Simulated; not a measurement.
## A series of single points on AlN

System: AlN (slab, 2 atoms in the cell).
Method: DFT LDA, scalar-relativistic, plane waves, PAW, PAW set soft_1, no spin polarisation.

The 5 runs differ only in the geometry, by a shift of atoms along one path in a fixed cell. The shift s is measured from run 3: Al1 moves along the Cartesian direction (0.00, 0.00, 1.00), and N2 with it in fixed proportion.

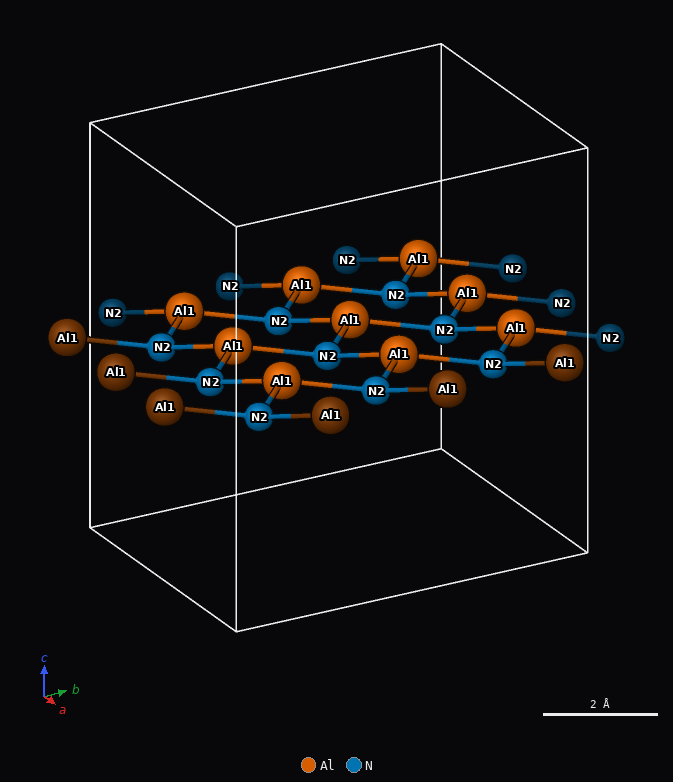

Figure 1. The structure of run 3 (ball-and-stick view of the 3 × 3 repeat of the cell, with the vacuum cut short, seen slightly off an axis; neighbours outside the cell are drawn fainter; atoms are numbered from 1 in the order of the input).

### Input of run 3
```yaml
crystal:
  lattice:
    - [2.997, 0.0, 0.0]
    - [-1.4985, 2.5954781351, 0.0]
    - [0.0, 0.0, 28.0]
  atoms:
    - { symbol: Al, position: [0.3333333333, 0.6666666667, 0.5051071429] }
    - { symbol: "N", position: [0.6666666667, 0.3333333333, 0.4948928571] }
  periodic: [true, true, false]
basis:
  ecutwfc: 420
kpoints:
  mp_grid: { grid: [9, 9, 1] }
hamiltonian:
  xc: lda
  pseudopotentials: { kind: paw, paw: { folder: soft_1 } }
scf:
  occupations: { method: gaussian, width: 0.02 }
output:
  forces: true
  stress: true
  eigenvalues: true
```

Command:
```bash
dft run input.yaml --threads 1 --pin off --max-ram 3072MiB --backend cpu --events-out ev --progress --plain --runs-dir out
```

Lattice vectors (Å) and fractional positions of run 3:
```
   2.997000    0.000000    0.000000
  -1.498500    2.595478    0.000000
   0.000000    0.000000   28.000000
Al  0.333333  0.666667  0.505107
N   0.666667  0.333333  0.494893
```

Run 2 differs from it as follows:
```diff
-    - { symbol: Al, position: [0.3333333333, 0.6666666667, 0.5051071429] }
-    - { symbol: "N", position: [0.6666666667, 0.3333333333, 0.4948928571] }
+    - { symbol: Al, position: [0.3333333333, 0.6666666667, 0.5025535714] }
+    - { symbol: "N", position: [0.6666666667, 0.3333333333, 0.4974464286] }
```

### Results, with one run withheld

| run | shift s of Al1 (Å) | free energy per atom, from the lowest run given (meV) | gap on the mesh (eV) | force along the path (eV/Å) |
| --- | --- | --- | --- | --- |
| 1 | −0.1430 | 0.00 | 3.24 | 0.000 |
| 2 | −0.0715 | ? | ? | ? |
| 3 | 0.0000 | 109.31 | 2.44 | −3.096 |
| 4 | 0.0715 | 250.23 | 1.94 | −4.823 |
| 5 | 0.2140 | 736.48 | 0.51 | −8.973 |

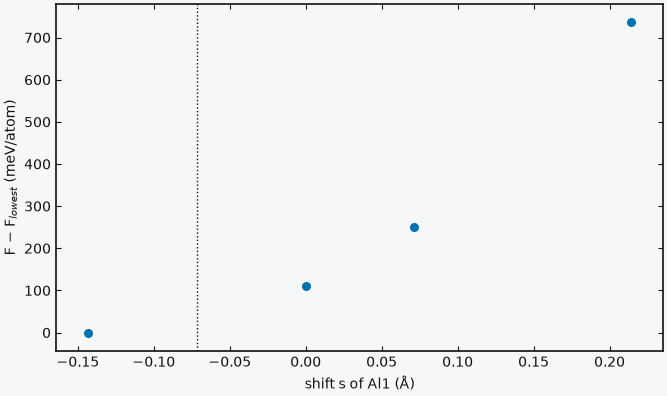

Figure 2. Free energy per atom of the runs given; the dotted line marks run 2.

What should run 2 give?

A quadratic polynomial in the coordinate, fitted to the 4 runs given, misses them by at most 3.28 meV per atom. With x = s − 0.0356, it reads F = 171.57 + 2060.5 x + 6179.1 x² (meV per atom). At run 2 it gives 21.77 meV per atom, and the run itself gives 27.08. The slope of the fit gives a force −dF/ds of −1.474 eV/Å along the path (summed over the atoms that move), and the printed forces give −1.520 eV/Å. The fit has its minimum at s = −0.1311 Å. So low a polynomial doesn't follow these energies more closely. The gap on the mesh goes, without turning, from 3.24 eV in run 1 to 0.51 eV in run 5; run 2 has 2.97 eV. These are gaps of this functional on this mesh, which can miss the band edges; they aren't the measured gap.

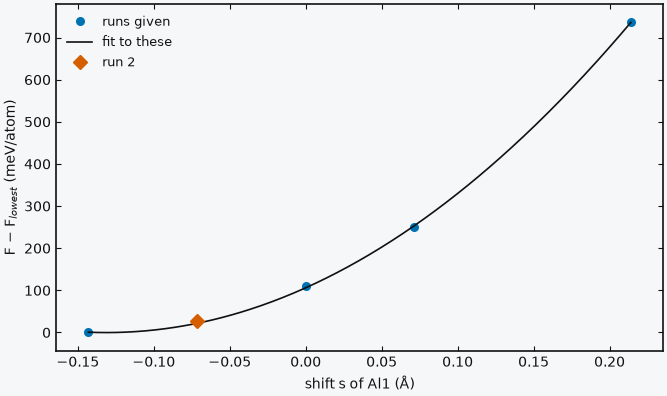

Figure 3. The fit and the withheld run.

### Output, shortened to warnings, some set-up lines, iterations and results (run 2)
```
Warning: [file] the record states the generating functional pbe (its physics header spells it `PBE`), which answers neither for hamiltonian.xc's functional nor for the lda family's — results may be inconsistent (PPs are generated against a specific XC)
Warning: [file] the record states the generating functional pbe (its physics header spells it `PBE`), which answers neither for hamiltonian.xc's functional nor for the lda family's — results may be inconsistent (PPs are generated against a specific XC)
Basis set: ecut = 420 eV, 4149 PW (Γ)
Symmetry: 6 space group operations
k-points: 12 of 81 (time reversal used)
Initial density: superposition of atomic densities (neutral atoms: chi_scale 0, normalization atom)
[...]
SCF iter   1: F=—  HF=-892.875220 eV  |F-HF|=—  |Δ(HF+E_count)|=         —  Δρ=6.73e-2  dr2=1.35e1  ethr=3.10e-3  ⟨swp⟩=12.2  Hψ=1350  notcnv=0
SCF iter   2: F=—  HF=-889.541236 eV  |F-HF|=—  |Δ(HF+E_count)|=    3.33e0  Δρ=4.60e-2  dr2=4.53e0  ethr=3.10e-3  ⟨swp⟩=5.8  Hψ=486  notcnv=0
SCF iter   3: F=—  HF=-888.528963 eV  |F-HF|=—  |Δ(HF+E_count)|=    1.01e0  Δρ=1.02e-2  dr2=3.92e-1  ethr=3.10e-3  ⟨swp⟩=4.5  Hψ=396  notcnv=0
SCF iter   4: F=—  HF=-888.414699 eV  |F-HF|=—  |Δ(HF+E_count)|=   1.14e-1  Δρ=5.25e-3  dr2=4.88e-2  ethr=3.10e-3  ⟨swp⟩=4.5  Hψ=370  notcnv=0
SCF iter   5: F=—  HF=-888.400257 eV  |F-HF|=—  |Δ(HF+E_count)|=   1.44e-2  Δρ=1.15e-3  dr2=1.37e-2  ethr=6.09e-4  ⟨swp⟩=4.6  Hψ=264  notcnv=0
SCF iter   6: F=—  HF=-888.396971 eV  |F-HF|=—  |Δ(HF+E_count)|=   3.29e-3  Δρ=2.23e-4  dr2=2.88e-4  ethr=1.72e-4  ⟨swp⟩=4.8  Hψ=257  notcnv=0
SCF iter   7: F=—  HF=-888.396921 eV  |F-HF|=—  |Δ(HF+E_count)|=   5.02e-5  Δρ=4.95e-5  dr2=1.71e-5  ethr=3.60e-6  ⟨swp⟩=2.9  Hψ=198  notcnv=0
SCF iter   8: F=—  HF=-888.396932 eV  |F-HF|=—  |Δ(HF+E_count)|=   1.13e-5  Δρ=1.18e-5  dr2=9.31e-7  ethr=2.14e-7  ⟨swp⟩=2.8  Hψ=147  notcnv=0
SCF iter   9: F=—  HF=-888.396932 eV  |F-HF|=—  |Δ(HF+E_count)|=   1.85e-7  Δρ=3.63e-6  dr2=1.15e-7  ethr=1.25e-9  ⟨swp⟩=11.3  Hψ=1006  notcnv=0
SCF iter  10: F=-888.396932 eV  HF=-888.396932 eV  |F-HF|=3.18e-10  |Δ(HF+E_count)|=   3.10e-8  Δρ=2.80e-7  dr2=4.64e-10  ethr=1.25e-9  ⟨swp⟩=4.9  Hψ=318  notcnv=0
SCF 1 converged in 10 iterations: F = -888.396932 eV  dr2 = 4.64e-10
SCF converged after 10 iterations
Free energy (F): -888.396932 eV
Harris-Foulkes:  -888.396932 eV  (|F-HF|=3.18e-10)
Internal energy: -888.396932 eV  (E = F + TS)
E sigma→0 (E₀):  -888.396932 eV
Fermi energy:    -4.202373 eV
--- Per-component energies (eV) ---
  E_band       = -83.085528
  E_kinetic    = 156.667764
  E_local      = -5002.150237  (includes V_loc(G=0)·N_el)
  E_nonlocal   = 48.400877
  E_hartree    = 2422.882449
  E_xc         = -97.147568
  E_vxc        = -105.454454  (∫ρ·V_xc dr)
  E_paw        = -565.402247  (= ΣΔE_a)
  E_vpaw       = -26.315963  (= ΣTr[D̂ρ^β])
  E_aug_tail   = 0.000913  (compensation charges beyond the density's cutoff)
  E_ewald      = 2148.215357
  E_core_change = 0.135761  (= ΣΔE_core)
  E_smearing   = -0.000000  (= −TS)
  E_closure    = 0.000000  (closes the sum)
  Σ components = -888.396932   (vs F -888.396932, Δ=0.00e0)
--- Forces (eV/Å), atoms counted from 1 ---
  atom   1  Al     0.00000000     0.00000000    -0.75989229
  atom   2  N      0.00000000    -0.00000000     0.75990411
  max |Σ_I F_I| component: 1.18e-5 eV/Å
--- 2D stress c σ (N/m, compression-positive) ---
        7.392525      -0.000000       0.000000
       -0.000000       7.392525       0.000000
        0.000000       0.000000       0.000000
  P = ½ c Tr σ = 7.3925 N/m
  ° read free of the cell's end (the report's vacuum.weakly_bound_levels)
  °? not known for the slab's own: over its row's bound_up_to_ev there, or no deeper under its free states than its continued_xc_part_ev in size
```

The program warns: the PAW datasets were made with another functional.

Timing: 5 timed runs behind this (LDA single point; inputs of 2 atoms) needed 3.1 to 4.7 s of wall time each (median 3.7 s), on one thread of Arm Neoverse V1. The hosts were shared, so the times are rough. The program was a development build.
